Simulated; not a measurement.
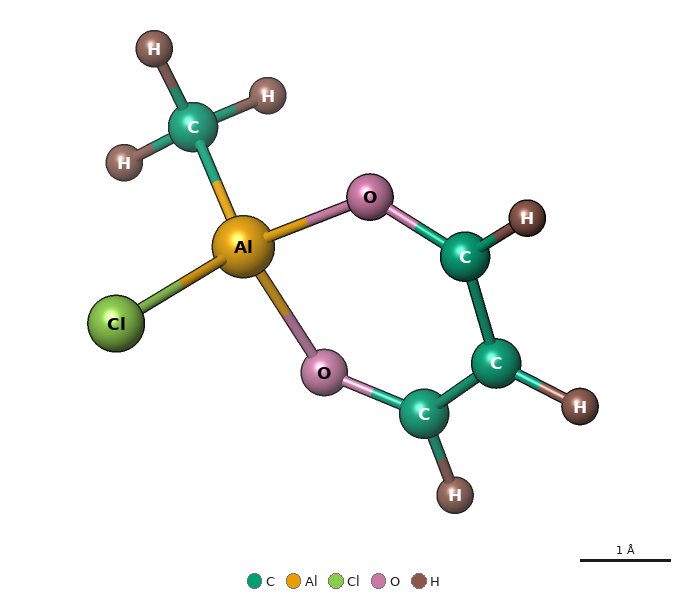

The picture shows the input geometry.

The calculation was set up as follows.

```yaml
crystal:
  periodic: [false, false, false]
  atoms:
    - {symbol: C, position_ang: [0.415171, -2.442574, -0.627961]}
    - {symbol: Al, position_ang: [0.656704, -0.792056, 0.351257]}
    - {symbol: Cl, position_ang: [2.088652, -0.683273, 1.913993]}
    - {symbol: O, position_ang: [0.972681, 0.648178, -0.740907]}
    - {symbol: C, position_ang: [0.365075, 1.758299, -0.681299]}
    - {symbol: C, position_ang: [-0.738712, 2.035796, 0.115121]}
    - {symbol: C, position_ang: [-1.321335, 1.059250, 0.912957]}
    - {symbol: O, position_ang: [-0.911166, -0.132723, 1.039729]}
    - {symbol: H, position_ang: [0.117305, -3.257537, 0.038032]}
    - {symbol: H, position_ang: [-0.351913, -2.352225, -1.402646]}
    - {symbol: H, position_ang: [1.343410, -2.751803, -1.117005]}
    - {symbol: H, position_ang: [0.752741, 2.546363, -1.333927]}
    - {symbol: H, position_ang: [-1.178147, 3.022309, 0.082851]}
    - {symbol: H, position_ang: [-2.223067, 1.312799, 1.478505]}
basis:
  gaussian: {orbitals: "6-31G*"}
hamiltonian: {xc: {name: BLYP}}
md: {timestep: 2 fs, n_steps: 30, ensemble: nve, temperature: 700, initial_velocities: maxwell_boltzmann, seed: 63}
```

Command:

```sh
dft run in.yaml --threads 2 --pin off --events-out ev --progress --plain --max-ram 32768MiB --backend cpu
```

What the program printed (its end):

```
mean field -27459.60073427 eV, -1009.1217141985 hartree, gradient 2.1e-5 eV, S^2 0.000000; 1 other end points of the search recorded, 0 dependent functions left out
the calculation of the forces begins
reference -27459.60112546 eV, -1009.1217285745 hartree; 38, 38 occupied and 102, 102 virtual orbitals, 1621 factors
md step    30: t =    60.00 fs  T =   410.0 K  F+E_penalty+E_count = -27459.60073427 eV  E_kin = 0.635912 eV  conserved = -27458.96482247 eV  (35 SCF iters)
Total energy: -27459.60112546 eV, -1009.1217285745 hartree
Atom 0 at     0.344090    -2.279586    -0.772760 Å, force     1.970936    -0.561967     1.127203 eV/Å
Atom 1 at     0.631844    -0.819585     0.428395 Å, force     1.010282     0.264175     0.277852 eV/Å
Atom 2 at     2.195132    -0.725266     1.987320 Å, force    -0.442618    -0.101631    -0.363499 eV/Å
Atom 3 at     0.937395     0.579662    -0.737998 Å, force     0.238850     2.030168    -0.271520 eV/Å
Atom 4 at     0.353249     1.761135    -0.708160 Å, force     0.331371    -1.156970    -0.622408 eV/Å
Atom 5 at    -0.854725     2.004670    -0.072171 Å, force     0.126393     0.067241     1.277152 eV/Å
Atom 6 at    -1.342729     1.077545     0.871217 Å, force    -1.095162     0.487426    -1.014069 eV/Å
Atom 7 at    -0.890737    -0.100236     1.081055 Å, force    -0.481000    -0.267073     0.984043 eV/Å
Atom 8 at     0.366339    -3.211125    -0.115410 Å, force     0.052589     0.494757    -1.347814 eV/Å
Atom 9 at    -0.601482    -2.111274    -1.259068 Å, force    -0.509740    -0.248934    -0.670151 eV/Å
Atom 10 at     1.276806    -2.117631    -1.442398 Å, force    -1.443924    -0.906371     0.529466 eV/Å
Atom 11 at     0.774812     2.597376    -1.284090 Å, force     0.470927    -0.260540    -0.245063 eV/Å
Atom 12 at    -1.277261     3.006062    -0.076182 Å, force    -0.150432     0.098445    -0.143821 eV/Å
Atom 13 at    -2.297213     1.319048     1.351769 Å, force    -0.078475     0.061273     0.482629 eV/Å
Dipole moment:    -0.757206     0.744582    -0.368668 e Å
```

The run converged.

The calculation behind this (14 atoms in its input) took 1.7 min on 2 threads of AMD EPYC 7R13. The host was shared, so the time is rough. The program was a development build.
